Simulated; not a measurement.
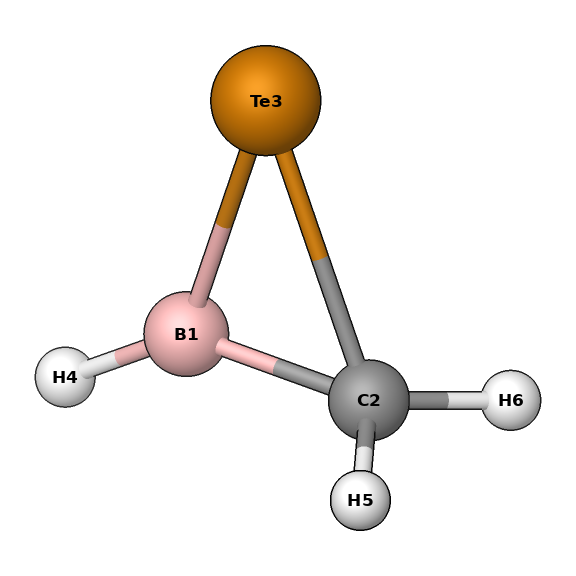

Computed geometry: PBE0-D4/def2-TZVP optimisation. No frequency run is at hand to confirm it as a minimum.

Give the bond lengths.

```json
{"bond": "B1–C2", "length (Å)": "1.518", "order": "single"}
{"bond": "B1–Te3", "length (Å)": "2.095", "order": "single"}
{"bond": "B1–H4", "length (Å)": "1.183", "order": "single"}
{"bond": "C2–Te3", "length (Å)": "2.228", "order": "single"}
{"bond": "C2–H5", "length (Å)": "1.086", "order": "single"}
{"bond": "C2–H6", "length (Å)": "1.086", "order": "single"}
```

Timing: the PBE0-D4/def2-TZVP relaxation behind this (6 atoms in its input) needed 17 s (wall time) on 2 threads of Arm Neoverse V2. The host was shared, so the time is rough. The program was a development build.
